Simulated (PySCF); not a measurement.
## C$_{4}$H$_{6}$O$_{2}$Si: spin–spin coupling calculation

- system: C$_{4}$H$_{6}$O$_{2}$Si, SMILES C#CCC(=O)O[SiH3]
- method: PBE0/6-31G* indirect spin-spin coupling, non-relativistic, gas phase (PySCF 2.14.0)

Some settings of this run were made unusual or wrong on purpose. The geometry comes from this level: GFN2-xTB.

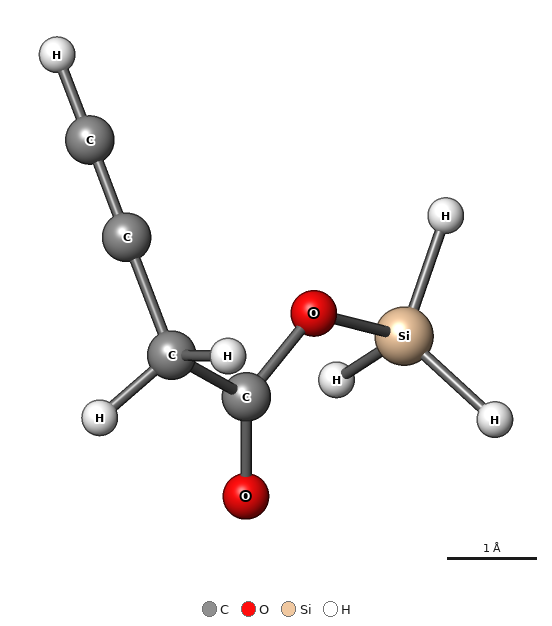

The structure (ball-and-stick view, seen at a tilt).

**Input**
```
{"job": {"kind": "j", "xc": "PBE0", "basis": "6-31G*", "scf": {"guess": "random", "max_cycle": 78}, "grid": 0}, "charge": 0, "multiplicity": 1}
C      2.491331     1.375482     0.126856
C      1.983932     0.348452    -0.216898
C      1.347838    -0.888055    -0.617028
C     -0.125744    -0.913885    -0.249599
O     -0.696547    -1.896583     0.140294
O     -0.731050     0.246156    -0.423585
Si    -2.345394     0.483001    -0.097107
H      2.947649     2.271929     0.422863
H      1.415163    -0.993664    -1.705203
H      1.839848    -1.746162    -0.152772
H     -3.127038    -0.336556    -1.016224
H     -2.612544     0.141954     1.294050
H     -2.391833     1.908418    -0.384623
```

The first line tells a small driver script what to run in PySCF; the rest is the geometry in Å.

Machine: 1 CPU thread, shared host.

Launched with:
```bash
OMP_NUM_THREADS=1 python <driver script> task.json out
```

**What the program printed**
```
start from random orthonormal orbitals
final grid: 11864 points
cycle   1  E = -501.5632069421  dE = -2.652e+02  |g| = 7.962e+00  |ddm| = 1.310e+03
cycle   2  E = -274.9037922331  dE =  2.267e+02  |g| = 1.526e+01  |ddm| = 6.924e+01
cycle   3  E = -525.8074041118  dE = -2.509e+02  |g| = 1.062e+01  |ddm| = 5.974e+01
cycle   4  E = -571.0454865235  dE = -4.524e+01  |g| = 5.871e+00  |ddm| = 8.256e+01
cycle   5  E = -590.6215592355  dE = -1.958e+01  |g| = 4.294e+00  |ddm| = 2.531e+01
cycle   6  E = -593.8936480269  dE = -3.272e+00  |g| = 2.629e+00  |ddm| = 7.961e+00
cycle   7  E = -595.3401684691  dE = -1.447e+00  |g| = 7.503e-01  |ddm| = 2.610e+00
cycle   8  E = -595.4502024825  dE = -1.100e-01  |g| = 4.789e-01  |ddm| = 1.155e+00
cycle   9  E = -595.4838034075  dE = -3.360e-02  |g| = 2.988e-01  |ddm| = 5.897e-01
cycle  10  E = -595.5053701437  dE = -2.157e-02  |g| = 6.572e-02  |ddm| = 2.884e-01
cycle  11  E = -595.5063440830  dE = -9.739e-04  |g| = 2.360e-02  |ddm| = 7.940e-02
cycle  12  E = -595.5064489655  dE = -1.049e-04  |g| = 7.469e-03  |ddm| = 2.194e-02
cycle  13  E = -595.5064615700  dE = -1.260e-05  |g| = 1.537e-03  |ddm| = 7.416e-03
cycle  14  E = -595.5064620776  dE = -5.076e-07  |g| = 6.201e-04  |ddm| = 2.047e-03
cycle  15  E = -595.5064621631  dE = -8.547e-08  |g| = 7.645e-05  |ddm| = 6.068e-04
cycle  16  E = -595.5064621642  dE = -1.047e-09  |g| = 4.048e-05  |ddm| = 1.362e-04
cycle  17  E = -595.5064621646  dE = -4.280e-10  |g| = 1.005e-05  |ddm| = 4.685e-05
converged SCF energy = -595.5064621646

Indirect spin-spin couplings (Hz)
  i      j    bonds     total        FC       PSO       DSO        SD
  0 C    1 C    1    189.067   183.354     5.607     0.106         -
  0 C    2 C    2      7.769     8.039    -0.138    -0.132         -
  0 C    3 C    3      4.582     4.593     0.019    -0.029         -
  0 C    4 O    4     -0.199    -0.307     0.064     0.044         -
  0 C    7 H    1    228.157   229.086    -1.511     0.582         -
  0 C    8 H    3      7.813     7.684     0.554    -0.425         -
  0 C    9 H    3      7.092     6.997     0.524    -0.429         -
  1 C    2 C    1     75.684    76.780    -1.349     0.253         -
  1 C    3 C    2     -7.459    -7.461    -0.097     0.099         -
  1 C    4 O    3     -1.513    -1.491    -0.060     0.037         -
  1 C    5 O    3      0.265     0.239     0.075    -0.049         -
  1 C    7 H    2     33.401    30.460     4.127    -1.185         -
  1 C    8 H    2    -15.608   -15.496    -0.084    -0.029         -
  1 C    9 H    2    -11.835   -11.702    -0.071    -0.061         -
  2 C    3 C    1     70.446    71.208    -1.109     0.347         -
  2 C    4 O    2     -2.993    -3.993     0.977     0.023         -
  2 C    5 O    2    -14.901   -15.329     0.450    -0.022         -
  2 C    6 Si   3     -2.112    -1.981    -0.079     0.062    -0.114
  2 C    7 H    3      4.389     4.551     0.306    -0.467         -
  2 C    8 H    1    157.007   155.278     0.726     1.003         -
  2 C    9 H    1    163.914   162.345     0.588     0.981         -
  2 C   12 H    4     -0.295    -0.204     0.147    -0.238         -
  3 C    4 O    1      8.251    -3.601    11.991    -0.138         -
  3 C    5 O    1     11.466     6.219     5.458    -0.211         -
  3 C    6 Si   2      1.986     1.868     0.098     0.031    -0.011
  3 C    7 H    4     -2.697    -2.587     0.087    -0.197         -
  3 C    8 H    2     -7.956    -8.176    -0.045     0.264         -
  3 C    9 H    2     -5.927    -5.830    -0.287     0.190         -
  3 C   10 H    3      0.233     0.428    -0.118    -0.077         -
  3 C   11 H    3      0.450     0.642    -0.140    -0.051         -
  3 C   12 H    3      4.791     5.100     0.152    -0.461         -
  4 O    6 Si   3      1.771     1.278     0.314    -0.002     0.182
  4 O    8 H    3     -1.620    -1.803     0.016     0.168         -
  4 O    9 H    3     -0.258    -0.669     0.424    -0.013         -
  4 O   10 H    4     -0.219    -0.275     0.105    -0.048         -
  4 O   11 H    4     -0.336    -0.371     0.108    -0.073         -
  5 O    6 Si   1    -10.473    -7.874    -3.432     0.062     0.771
  5 O    8 H    3      0.916     0.891     0.029    -0.004         -
  5 O    9 H    3     -3.261    -3.437    -0.050     0.226         -
  5 O   10 H    2     -2.024    -2.094    -0.044     0.115         -
  5 O   11 H    2     -1.671    -1.756    -0.040     0.125         -
  5 O   12 H    2    -14.073   -14.034    -0.014    -0.025         -
  6 Si   8 H    4      0.503     0.433    -0.091     0.207    -0.046
  6 Si   9 H    4     -0.975    -1.068    -0.142     0.268    -0.033
  6 Si  10 H    1   -196.019  -196.409     1.264    -0.292    -0.582
  6 Si  11 H    1   -199.280  -199.639     1.255    -0.294    -0.603
  6 Si  12 H    1   -198.819  -199.299     1.323    -0.284    -0.560
  7 H    8 H    4     -5.188    -4.530     0.869    -1.527         -
  7 H    9 H    4     -4.661    -3.987     0.852    -1.525         -
  7 H   10 H    7     -0.481    -0.008     0.350    -0.823         -
  7 H   11 H    7     -0.248    -0.001     0.204    -0.451         -
  8 H    9 H    2    -21.637   -20.897     1.255    -1.995         -
  8 H   10 H    5      0.251     0.425     0.221    -0.396         -
  8 H   11 H    5     -0.291     0.292     0.659    -1.242         -
  8 H   12 H    5     -0.332     0.032     0.398    -0.761         -
  9 H   10 H    5     -0.472    -0.041     0.603    -1.034         -
  9 H   11 H    5     -0.247     0.076     0.488    -0.811         -
  9 H   12 H    5     -0.440     0.139     0.672    -1.251         -
 10 H   11 H    2      8.701    10.706     0.109    -2.114         -
 10 H   12 H    2      8.514    10.709     0.169    -2.364         -
 11 H   12 H    2      8.728    10.939     0.163    -2.374         -
```

**Outcome**

| quantity | value |
| --- | --- |
| outcome | converged |
| total energy | −595.506462 hartree |
| HOMO | −7.47 eV |
| LUMO | 0.13 eV |
| dipole moment | 1.49 D |
| wall time | 17 s |
| peak memory | 0.69 GiB |

Some settings of this run were drawn to be unusual or wrong; see grid = 0. It converged; results that depend on the unusual settings are not reference values.

Hardware: one thread of Arm Neoverse N1. The machine was shared with other jobs.
